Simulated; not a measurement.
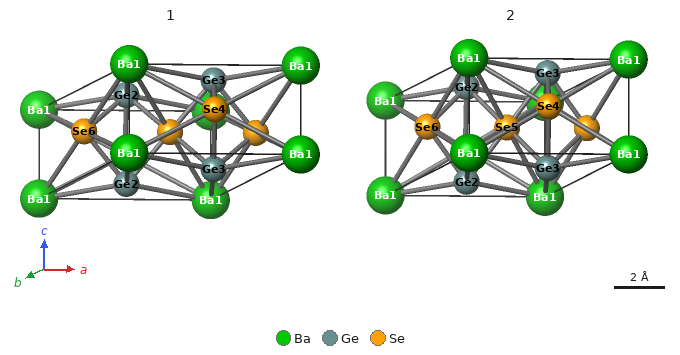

Two geometries of a crystal of BaGe$_{2}$Se$_{3}$ (built on the ZrCo3B2 type), drawn at one scale. One is the start of a relaxation, the other its converged end. A ball-and-stick model of the cell of the calculation, seen from a free direction.

Computed with DFT PBE, scalar-relativistic, plane waves, PAW. (plane-wave cutoff 420 eV; k-point mesh 6 × 6 × 10; occupations gaussian; smearing width 0.1 eV; no spin polarisation; cell and atoms relaxed; force threshold 0.01 eV/Å; at most 80 steps)

Which geometry has the lower energy?

Answer. Structure 1 is the relaxed one. Case: ZrCo3B2 type (P6/mmm, No. 191). The atoms keep their places relative to the cell (all moves are under 0.005 Å). The drawn cell changes as follows: a = b 6.504 → 6.998 Å (+7.6 %), c 4.070 → 3.814 Å (−6.3 %); the volume changes by +8.5 %. Among the contacts that change: Ba1–Ge2 3.755 → 4.040 Å, Ba1–Se4 3.836 → 3.985 Å, Ge2–Se4 2.769 → 2.778 Å. The space group stays P6/mmm (No. 191). The energy falls by 97.8 meV per atom in 4 accepted moves (6 points after the start). All forces vanish by symmetry, so only the cell relaxes. The pressure goes from 2.85 to 0.00 GPa. At 2 points the geometry stayed and the basis and grid were re-selected for the new cell (energy shift of 0.4 meV per atom at most each time).

Cost: the PBE cell relaxation behind this (6 atoms in its input) took 2.7 min of wall time on one thread of Arm Neoverse V2, with a peak memory of 0.59 GiB. Launch command: `dft run input.yaml --threads 1 --pin off --max-ram 2560MiB --backend cpu --events-out ev --progress --plain --runs-dir out`. The host was shared, and the program was a development build.
